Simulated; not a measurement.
# NbMo2S6: what a guessed cell relaxes into, part 3 of 3

The task: take a trial cell of NbMo2S6 to zero force and stress.

DFT PBE, scalar-relativistic, plane waves, PAW.

## Step 5: Full relaxation

The end of the coarse run is made exact in the group found at a tolerance of 0.06 Å and reduced to its primitive cell.

The input, input.yaml:

```yaml
crystal:
  lattice:
    - [5.633256957, 0.0, 0.0]
    - [-2.8166284785, 4.8785436308, 0.0]
    - [0.0, 0.0, 6.8141284528]
  atoms:
    - { symbol: Nb, position: [0.0, 0.0, 0.0] }
    - { symbol: Mo, position: [0.6666666667, 0.3333333333, 0.0] }
    - { symbol: Mo, position: [0.3333333333, 0.6666666667, 0.0] }
    - { symbol: S, position: [0.6637162336, 0.6637162336, 0.2304414953] }
    - { symbol: S, position: [0.3362837664, 0.0, 0.2304414953] }
    - { symbol: S, position: [0.0, 0.3362837664, 0.2304414953] }
    - { symbol: S, position: [0.0, 0.6637162336, 0.7695585047] }
    - { symbol: S, position: [0.6637162336, 0.0, 0.7695585047] }
    - { symbol: S, position: [0.3362837664, 0.3362837664, 0.7695585047] }
basis:
  ecutwfc: 420
kpoints:
  mp_grid: { grid: [12, 12, 6] }
hamiltonian:
  xc: pbe
scf:
  occupations: { method: gaussian, width: 0.1 }
output:
  forces: true
  stress: true
  eigenvalues: true
relax:
  adjacent_minimum: "off"
  f_tol: 0.01
  max_steps: 80
  cell: { stress_tol: 0.05 }
```

On the command line:

```console
$ dft run input.yaml --threads 1 --pin off --max-ram 2560MiB --backend cpu --events-out ev --progress --plain --runs-dir out
```

Output:

```text
Warning: RAYON_NUM_THREADS=1 ignored (pool sized by the plan → 1); use --threads N
Engine: dft, x86_64-unknown-linux-gnu
Pseudopotentials: kind: paw
Pseudopotential: Nb, paw, valence charge 13, recommended cutoff 420 eV (normal), Nb.paw
Pseudopotential: Mo, paw, valence charge 14, recommended cutoff 420 eV (normal), Mo.paw
Pseudopotential: S, paw, valence charge 6, recommended cutoff 420 eV (normal), S.paw
Functional definition: PBE
  parameter kappa = 0.804
  parameter beta = 0.06672455060314922
  exchange = pbe_x(kappa = kappa, mu = beta*pi^2/3)
  correlation = pbe_c(beta = beta)
Crystal: 9 atoms, lattice volume = 187.266 Å³
Basis set: ecut = 420 eV, 3671 PW (Γ), exchange–correlation on 80×80×96 points (8 copies of the dense FFT grid, shifted against one another)
Bands: 48, of which v1, the nominal top of the filled ones, is band 39 counted from 1 (38 counted from 0)
Symmetry: 12 space group operations
Space group: P-31m (ITA 162), of the structure as read, at distance tolerance 5.7e-5 Å
k-points: 100 of 864
Non-local potential: Nb, projectors of the file, l = 0: 3, l = 1: 2, l = 2: 2, l = 3: 1
Non-local potential: Mo, projectors of the file, l = 0: 3, l = 1: 2, l = 2: 2, l = 3: 1
Non-local potential: S, projectors of the file, l = 0: 2, l = 1: 2, l = 2: 2
PAW form: soft (Blöchl's): semilocal exchange-correlation on the pseudo side does not see the compensation charge
PAW one-centre angular grid: Nb, 590 points (default); XC on 64 Gauss nodes
PAW one-centre angular grid: Mo, 590 points (default); XC on 64 Gauss nodes
PAW one-centre angular grid: S, 110 points (default); XC on 64 Gauss nodes
Initial density: superposition of atomic densities (neutral atoms: chi_scale 0, normalization atom), corrected by the library's trained network
Initial wavefunctions: pseudopotential atomic-orbital guess
Functional: x = pbe(κ = 0.804, μ = 0.2195149727645171), c = pbe(β = 0.06672455060314922)
SCF iter   1: F=—  HF=-19883.507095 eV  |F-HF|=—  |Δ(HF+E_count)|=         —  Δρ=4.87e-3  dr2=3.98e-2  ethr=1.77e-3  ⟨swp⟩=7.2  Hψ=20697  notcnv=0
preconditioner: auto → LDOS  [metal: Δε(μ)=0.013 eV  Ē_g=7.321 eV  σ=0.100 eV  W_gap=0.07  n_scr=40 (ndim 8)  ℏωp=19.8 eV  f_vac=0.105  D(μ)=3.27/eV (n_scr^D=20)  β→1.0]
SCF iter   2: F=—  HF=-19883.506395 eV  |F-HF|=—  |Δ(HF+E_count)|=   7.00e-4  Δρ=2.53e-3  dr2=1.91e-2  ethr=5.17e-5  ⟨swp⟩=2.1  Hψ=9210  notcnv=0  defer=1
SCF iter   3: F=—  HF=-19883.502357 eV  |F-HF|=—  |Δ(HF+E_count)|=   4.04e-3  Δρ=3.85e-4  dr2=5.47e-4  ethr=2.48e-5  ⟨swp⟩=2.0  Hψ=6530  notcnv=0  defer=1
SCF iter   4: F=—  HF=-19883.502341 eV  |F-HF|=—  |Δ(HF+E_count)|=   1.55e-5  Δρ=1.11e-4  dr2=4.22e-5  ethr=7.11e-7  ⟨swp⟩=2.0  Hψ=7038  notcnv=0  defer=1
SCF iter   5: F=—  HF=-19883.502790 eV  |F-HF|=—  |Δ(HF+E_count)|=   4.49e-4  Δρ=2.31e-5  dr2=1.01e-6  ethr=5.48e-8  ⟨swp⟩=2.0  Hψ=6677  notcnv=0  defer=1
SCF iter   6: F=—  HF=-19883.502790 eV  |F-HF|=—  |Δ(HF+E_count)|=   5.68e-7  Δρ=7.08e-6  dr2=1.00e-7  ethr=1.30e-10  ⟨swp⟩=10.1  Hψ=23570  notcnv=0
SCF iter   7: F=-19883.502790 eV  HF=-19883.502790 eV  |F-HF|=3.08e-9  |Δ(HF+E_count)|=   5.74e-8  Δρ=1.66e-6  dr2=3.07e-9  ethr=1.30e-10  ⟨swp⟩=4.0  Hψ=15313  notcnv=0
SCF 1 converged in 7 iterations: F = -19883.502790 eV  dr2 = 3.07e-9
relax step   1: F+E_penalty+E_count = -19883.50279042 eV  Δ(F+E_penalty+E_count) = +0.000e0 eV  max|allowed force component| = 9.081e-3 eV/Å  Δτ_max = 0.0000 Å  P = -0.008 GPa  Ω = 187.266 Å³  (7 SCF iters, dr2 threshold 1.00e-7 eV, accepted)
Crystal: 9 atoms, lattice volume = 187.092 Å³
Initial density: handed on by an earlier stage of this run
Initial wavefunctions: those handed on with the density
iter 1 solved again at ethr=1.79e-6 eV; its pass at ethr=3.10e-3 eV (dr2=1.37e-3 eV) is discarded
SCF iter   1: F=—  HF=-19883.502736 eV  |F-HF|=—  |Δ(HF+E_count)|=         —  Δρ=4.55e-4  dr2=1.17e-3  ethr=1.79e-6  ⟨swp⟩=3.1  Hψ=22319  notcnv=0
preconditioner: auto → LDOS  [metal: Δε(μ)=0.010 eV  Ē_g=7.323 eV  σ=0.100 eV  W_gap=0.06  n_scr=40 (ndim 8)  ℏωp=19.8 eV  f_vac=0.109  D(μ)=3.18/eV (n_scr^D=20)  β→1.0]
SCF iter   2: F=—  HF=-19883.502734 eV  |F-HF|=—  |Δ(HF+E_count)|=   1.45e-6  Δρ=4.13e-4  dr2=1.13e-3  ethr=1.52e-6  ⟨swp⟩=2.0  Hψ=6862  notcnv=0
SCF iter   3: F=—  HF=-19883.502585 eV  |F-HF|=—  |Δ(HF+E_count)|=   1.49e-4  Δρ=3.72e-5  dr2=4.59e-6  ethr=1.47e-6  ⟨swp⟩=2.0  Hψ=6272  notcnv=0
SCF iter   4: F=—  HF=-19883.503032 eV  |F-HF|=—  |Δ(HF+E_count)|=   4.47e-4  Δρ=9.52e-6  dr2=2.15e-7  ethr=5.96e-9  ⟨swp⟩=2.0  Hψ=7480  notcnv=0
SCF iter   5: F=-19883.503032 eV  HF=-19883.503032 eV  |F-HF|=2.10e-9  |Δ(HF+E_count)|=   2.73e-8  Δρ=1.44e-6  dr2=4.54e-9  ethr=6.01e-11  ⟨swp⟩=6.1  Hψ=20452  notcnv=0
SCF 2 converged in 5 iterations: F = -19883.503032 eV  dr2 = 4.54e-9
relax step   2: F+E_penalty+E_count = -19883.50303206 eV  Δ(F+E_penalty+E_count) = -2.416e-4 eV  max|allowed force component| = 6.978e-3 eV/Å  Δτ_max = 0.0002 Å  P = +0.049 GPa  Ω = 187.092 Å³  energy of the carried Pulay correction = +1.683e-5 eV  (5 SCF iters, dr2 threshold 4.63e-8 eV, accepted)
Crystal: 9 atoms, lattice volume = 187.583 Å³
Basis set: ecut = 420 eV, 3683 PW (Γ), exchange–correlation on 80×80×96 points (8 copies of the dense FFT grid, shifted against one another)
iter 1 solved again at ethr=2.73e-7 eV; its pass at ethr=3.10e-3 eV (dr2=2.10e-4 eV) is discarded
SCF iter   1: F=—  HF=-19883.502763 eV  |F-HF|=—  |Δ(HF+E_count)|=         —  Δρ=2.87e-4  dr2=2.07e-4  ethr=2.73e-7  ⟨swp⟩=3.1  Hψ=22553  notcnv=0
preconditioner: auto → LDOS  [metal: Δε(μ)=0.009 eV  Ē_g=7.324 eV  σ=0.100 eV  W_gap=0.05  n_scr=40 (ndim 8)  ℏωp=19.7 eV  f_vac=0.111  D(μ)=3.22/eV (n_scr^D=20)  β→1.0]
SCF iter   2: F=—  HF=-19883.502758 eV  |F-HF|=—  |Δ(HF+E_count)|=   4.18e-6  Δρ=1.82e-4  dr2=1.44e-4  ethr=2.69e-7  ⟨swp⟩=2.0  Hψ=7465  notcnv=0
SCF iter   3: F=—  HF=-19883.502718 eV  |F-HF|=—  |Δ(HF+E_count)|=   4.07e-5  Δρ=2.87e-5  dr2=4.36e-6  ethr=1.86e-7  ⟨swp⟩=2.0  Hψ=7078  notcnv=0
SCF iter   4: F=—  HF=-19883.503191 eV  |F-HF|=—  |Δ(HF+E_count)|=   4.73e-4  Δρ=9.50e-6  dr2=2.87e-7  ethr=5.66e-9  ⟨swp⟩=2.0  Hψ=7258  notcnv=0
SCF iter   5: F=-19883.503191 eV  HF=-19883.503191 eV  |F-HF|=6.62e-10  |Δ(HF+E_count)|=   2.24e-8  Δρ=1.53e-6  dr2=4.16e-9  ethr=1.43e-11  ⟨swp⟩=3.9  Hψ=20633  notcnv=0
SCF 3 converged in 5 iterations: F = -19883.503191 eV  dr2 = 4.16e-9
relax step   3: F+E_penalty+E_count = -19883.50319055 eV  Δ(F+E_penalty+E_count) = -1.585e-4 eV  max|allowed force component| = 3.270e-3 eV/Å  Δτ_max = 0.0037 Å  P = +0.024 GPa  Ω = 187.583 Å³  energy of the carried Pulay correction = -2.652e-5 eV  (5 SCF iters, dr2 threshold 1.10e-8 eV, accepted)
[... 13 lines left out ...]
relax step   4: F+E_penalty+E_count = -19883.50342426 eV  Δ(F+E_penalty+E_count) = -2.337e-4 eV  max|allowed force component| = 4.238e-3 eV/Å  Δτ_max = 0.0134 Å  P = +0.002 GPa  Ω = 189.226 Å³  energy of the carried Pulay correction = -1.698e-4 eV  (8 SCF iters, accepted)
[... 10 lines left out ...]
relax step   5: F+E_penalty+E_count = -19883.50346221 eV  Δ(F+E_penalty+E_count) = -3.795e-5 eV  max|allowed force component| = 3.143e-3 eV/Å  Δτ_max = 0.0085 Å  P = -0.004 GPa  Ω = 190.249 Å³  energy of the carried Pulay correction = -2.580e-4 eV  (6 SCF iters, dr2 threshold 8.28e-9 eV, accepted)
[... 11 lines left out ...]
relax step   6: F+E_penalty+E_count = -19883.50345306 eV  Δ(F+E_penalty+E_count) = +9.148e-6 eV  max|allowed force component| = 5.009e-4 eV/Å  Δτ_max = 0.0034 Å  P = -0.002 GPa  Ω = 190.653 Å³  energy of the carried Pulay correction = -2.925e-4 eV  (7 SCF iters, accepted)
Initial wavefunctions: pseudopotential atomic-orbital guess (no wavefunctions were taken with the density)
iter 1 solved again at ethr=2.86e-7 eV; its pass at ethr=3.10e-3 eV (dr2=2.20e-4 eV) is discarded
SCF iter   1: F=—  HF=-19883.503301 eV  |F-HF|=—  |Δ(HF+E_count)|=         —  Δρ=4.58e-5  dr2=2.27e-7  ethr=2.86e-7  ⟨swp⟩=4.2  Hψ=33668  notcnv=0
preconditioner: auto → LDOS  [metal: Δε(μ)=0.003 eV  Ē_g=7.322 eV  σ=0.100 eV  W_gap=0.02  n_scr=40 (ndim 8)  ℏωp=19.6 eV  f_vac=0.128  D(μ)=3.21/eV (n_scr^D=20)  β→1.0]
SCF iter   2: F=—  HF=-19883.503765 eV  |F-HF|=—  |Δ(HF+E_count)|=   4.64e-4  Δρ=4.45e-6  dr2=2.70e-8  ethr=2.95e-10  ⟨swp⟩=2.8  Hψ=10145  notcnv=0
SCF iter   3: F=—  HF=-19883.503765 eV  |F-HF|=—  |Δ(HF+E_count)|=   8.23e-9  Δρ=1.65e-6  dr2=1.04e-8  ethr=3.51e-11  ⟨swp⟩=2.0  Hψ=8653  notcnv=0
SCF iter   4: F=—  HF=-19883.503765 eV  |F-HF|=—  |Δ(HF+E_count)|=   4.19e-9  Δρ=4.42e-7  dr2=2.53e-10  ethr=1.36e-11  ⟨swp⟩=2.3  Hψ=6318  notcnv=0
SCF iter   5: F=-19883.503765 eV  HF=-19883.503765 eV  |F-HF|=7.28e-12  |Δ(HF+E_count)|=  7.28e-11  Δρ=6.94e-8  dr2=1.60e-11  ethr=1.00e-12  ⟨swp⟩=6.6  Hψ=18429  notcnv=0
SCF 7 converged in 5 iterations: F = -19883.503765 eV  dr2 = 1.60e-11
relax step   7: F+E_penalty+E_count = -19883.50376524 eV  Δ(F+E_penalty+E_count) = -3.122e-4 eV  max|allowed force component| = 4.799e-4 eV/Å  Δτ_max = 0.0000 Å  P = -0.002 GPa  Ω = 190.653 Å³  stress off target by 5.77e-3 GPa  SCF on the basis re-selected at this cell (its energy is not comparable with the rows above)  (5 SCF iters)
basis re-selected at this cell: Δ(F+E_penalty+E_count) = -3.122e-4 eV, ΔP = +0.000 GPa vs the last step (what re-selecting the basis moved, of the pressure what is left beyond the Pulay correction that the steps carried, after the strain that the cell walked since its last selection, with what the two solves' SCF thresholds leave and, on support functions, any second-order correction that the steps lacked; it is no measure of the basis error at this ecutwfc). This SCF's stress stands 5.77e-3 GPa from its target on what of the cell is left free (relax.cell.stress_tol is 5.00e-2 GPa) and its largest allowed force component is 4.80e-4 eV/Å (relax.f_tol is 1.00e-2 eV/Å): within both
SCF converged after 5 iterations
Free energy (F): -19883.503765 eV
Harris-Foulkes:  -19883.503765 eV  (|F-HF|=7.28e-12)
Internal energy: -19883.487705 eV  (E = F + TS)
E sigma→0 (E₀):  -19883.495735 eV
Entropy (-TS):   -0.016060 eV (-1.784 meV/atom)
Fermi energy:    8.396764 eV
--- Per-component energies (eV) ---
  E_band       = -622.859481
  E_kinetic    = 1914.532883
  E_local      = -7118.802468  (includes V_loc(G=0)·N_el)
  E_nonlocal   = 573.928367
  E_hartree    = 2812.588983
  E_xc         = -1124.421753
  E_vxc        = -1194.591165  (∫ρ·V_xc dr)
  E_paw        = -13076.318612  (= ΣΔE_a)
  E_vpaw       = -423.105443  (= ΣTr[D̂ρ^β])
  E_aug_tail   = 0.000113  (compensation charges beyond the density's cutoff)
  E_ewald      = -3864.995217
  E_smearing   = -0.016060  (= −TS)
  E_closure    = 0.000000  (closes the sum)
  Σ components = -19883.503765   (vs F -19883.503765, Δ=0.00e0)
--- Forces (eV/Å), atoms counted from 1 ---
  atom   1  Nb     0.00000000     0.00000000     0.00000000
  atom   2  Mo     0.00000000    -0.00000000     0.00000000
  atom   3  Mo    -0.00000000     0.00000000     0.00000000
  atom   4  S     -0.00005984    -0.00010365     0.00047992
  atom   5  S      0.00011968     0.00000000     0.00047992
  atom   6  S     -0.00005984     0.00010365     0.00047992
  atom   7  S      0.00005984    -0.00010365    -0.00047992
  atom   8  S     -0.00011968    -0.00000000    -0.00047992
  atom   9  S      0.00005984     0.00010365    -0.00047992
  max |Σ_I F_I| component: 4.63e-18 eV/Å
--- Stress (GPa, compression-positive) ---
       -0.005717       0.000000      -0.000000
        0.000000      -0.005717       0.000000
       -0.000000       0.000000       0.005771
  P = ⅓ Tr σ = -0.0019 GPa (-0.019 kbar)
--- Band table (eV; the first three rows and the last of 100) ---
  k-point 0: bands = ["-53.1977", "-53.1763", "-47.1129", "-27.4162", "-27.4162", "-27.2807", "-27.2807", "-27.1997", "-27.1544", "-23.2882", "-23.2882", "-23.1358", "-6.0047", "-4.7914", "-4.0851", "-4.0851", "-4.0489", "-4.0489", "2.3182", "3.2322", "3.2322", "3.2442", "3.2442", "3.3046", "3.5657", "4.7261", "4.7261", "4.8333", "4.8333", "4.9998", "4.9998", "5.0217", "5.2676", "6.2852", "7.7645", "7.9014", "7.9014", "8.2418", "8.2418", "9.1868", "9.1868", "9.2168", "9.8156", "9.8156", "9.9655", "11.5496", "11.5496", "11.6654"]
  k-point 1: bands = ["-53.1977", "-53.1763", "-47.1129", "-27.4162", "-27.4162", "-27.2807", "-27.2807", "-27.1997", "-27.1544", "-23.2882", "-23.2882", "-23.1358", "-5.9915", "-4.8135", "-4.0851", "-4.0851", "-4.0495", "-4.0495", "2.3952", "3.2352", "3.2352", "3.2456", "3.2456", "3.3197", "3.5818", "4.7286", "4.7286", "4.8339", "4.8339", "4.9935", "5.0059", "5.0059", "5.2381", "6.0242", "7.8997", "7.8997", "7.9553", "8.2375", "8.2375", "9.1349", "9.1349", "9.2175", "9.7582", "9.7582", "9.9722", "11.6448", "11.6448", "11.7016"]
  k-point 2: bands = ["-53.1977", "-53.1763", "-47.1129", "-27.4162", "-27.4162", "-27.2807", "-27.2807", "-27.1997", "-27.1544", "-23.2882", "-23.2882", "-23.1358", "-5.9636", "-4.8590", "-4.0850", "-4.0850", "-4.0505", "-4.0505", "2.5662", "3.2418", "3.2418", "3.2478", "3.2478", "3.3512", "3.6154", "4.7336", "4.7336", "4.8350", "4.8350", "4.9360", "5.0183", "5.0183", "5.1769", "5.5901", "7.8961", "7.8961", "8.2288", "8.2288", "8.2301", "9.0369", "9.0369", "9.2190", "9.6558", "9.6558", "9.9863", "11.7583", "11.7583", "11.8323"]
  k-point 99: bands = ["-53.1870", "-53.1870", "-47.1131", "-27.4332", "-27.3497", "-27.3497", "-27.2603", "-27.1768", "-27.1768", "-23.2895", "-23.2895", "-23.1363", "-4.8274", "-4.8274", "-4.7517", "-4.3871", "-4.3871", "-4.3314", "2.9610", "2.9610", "2.9641", "3.3998", "3.3998", "3.4771", "4.2273", "4.2273", "4.3140", "4.7681", "4.9688", "4.9688", "6.0854", "6.0854", "6.1137", "6.7049", "6.7678", "6.7678", "7.0648", "7.0648", "7.1141", "9.3383", "9.5618", "9.5618", "10.1447", "10.1447", "10.3112", "11.6461", "11.7007", "11.7007"]
--- Relaxed structure (6 steps of the walk, 6 accepted, 1 SCFs on fresh bases) ---
  F+E_penalty+E_count = -19883.50376524 eV   max|allowed force component| = 4.799e-4 eV/Å   (the final SCF, on the basis selected at the relaxed cell)
  cell:  # Å, volume = 190.6530 Å³
    - [5.625650058424443, 5.056873494137407e-34, 8.343841265326723e-33]
    - [-2.8128250292122217, 4.8719558633969795, -6.03315751926341e-33]
    - [7.799073772530477e-33, 1.720383920411137e-34, 6.956127765507536]
  atoms:
    - { symbol: Nb, position: [-3.4964729794670405e-22, -2.314988546734984e-22, 2.2098737367587295e-20] }
    - { symbol: Mo, position: [0.6666666666666667, 0.3333333333333333, 2.2098737367587286e-20] }
    - { symbol: Mo, position: [0.3333333333333333, 0.6666666666666667, 2.2098737367587304e-20] }
    - { symbol: S, position: [0.6636984517844398, 0.6636984517844398, 0.2262131624773445] }
    - { symbol: S, position: [0.3363015482155603, -2.3149885467356425e-22, 0.2262131624773445] }
    - { symbol: S, position: [-2.7755575615628914e-17, 0.33630154821556024, 0.2262131624773445] }
    - { symbol: S, position: [-1.0863950008923486e-33, 0.6636984517844398, 0.7737868375226555] }
    - { symbol: S, position: [0.6636984517844398, -2.3149885467345253e-22, 0.7737868375226555] }
    - { symbol: S, position: [0.33630154821556024, 0.33630154821556024, 0.7737868375226555] }
```

It took 5.9 min on 1 thread of Intel Xeon Platinum 8259CL at 2.50GHz (Skylake/Cascade Lake), shared host; peak memory 0.95 GiB.

Step by step:

```csv
step,E - E(step 1) (eV/cell),largest force component (eV/Å),pressure (GPa),volume (Å³)
1,0.0000,0.0091,-0.01,187.27
2,-0.0002,0.0070,0.05,187.09
3,-0.0004,0.0033,0.02,187.58
4,-0.0006,0.0042,0.00,189.23
5,-0.0007,0.0031,0.00,190.25
6,-0.0007,0.0005,0.00,190.65
7,-0.0010,0.0005,0.00,190.65
```

Step 1 is the start. Step 7 repeats the geometry before it on a plane-wave basis chosen anew for that cell, so its energy need not be comparable with the rows above.

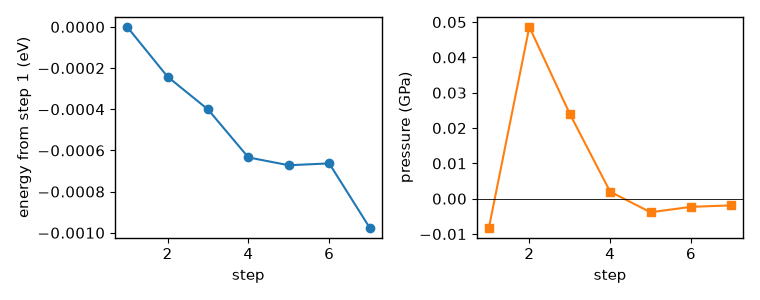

Energy and pressure along the relaxation.

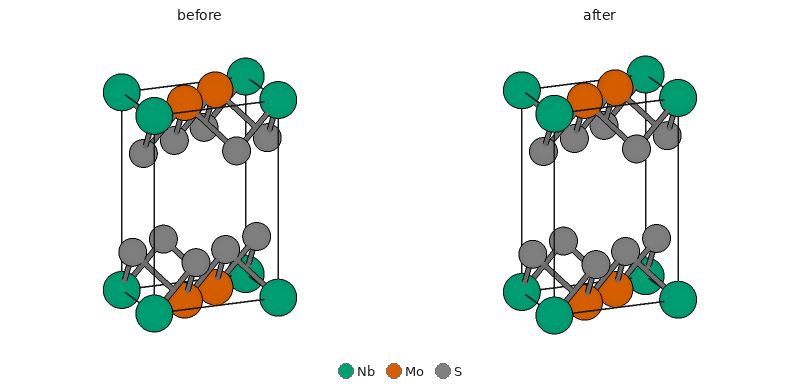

The structure before (left) and after (right) the relaxation, drawn at the same scale.

|  | before | after | change |
| --- | --- | --- | --- |
| a (Å) | 5.633 | 5.626 | -0.1 % |
| b (Å) | 5.633 | 5.626 | -0.1 % |
| c (Å) | 6.814 | 6.956 | +2.1 % |
| volume (Å³/atom) | 20.81 | 21.18 | +1.8 % |
| shortest distance (Å) | 2.441 | 2.442 | 0.0 % |
| space group (0.01 Å) | P-31m | P-31m | same |

Forces and stress were held to the start's 12 operations: a distortion of lower symmetry was not tested.

## Step 6: Results

What follows sums up all 3 parts. Changes of volume or cell count from the first structure of part 1.

| quantity | value |
| --- | --- |
| symmetry at the end (tolerance 0.05 Å) | space group P-31m (No. 162) |
| conventional cell | a = 5.626 Å, b = 5.626 Å, c = 6.956 Å, α = 90.00°, β = 90.00°, γ = 120.00° |
| volume | 21.18 Å³/atom |
| energy over the elements | -0.76 eV/atom |
| gap on the mesh | none (metal) |

The space group P-31m (No. 162) is kept, and the volume per atom shrinks by 1.6 % from the first guess. It lies below the elements, which doesn't yet make it stable: competing phases were not computed in this session. No finished test with a distortion of lower symmetry is shown, so the end may be a saddle point. A spin-polarised run here lost its starting moments, which speaks against magnetism, though one start doesn't rule it out. Layers here are held mostly by dispersion, which this level lacks, so their spacing and the stiffness across them are unreliable there. Other magnetic orders were not searched.
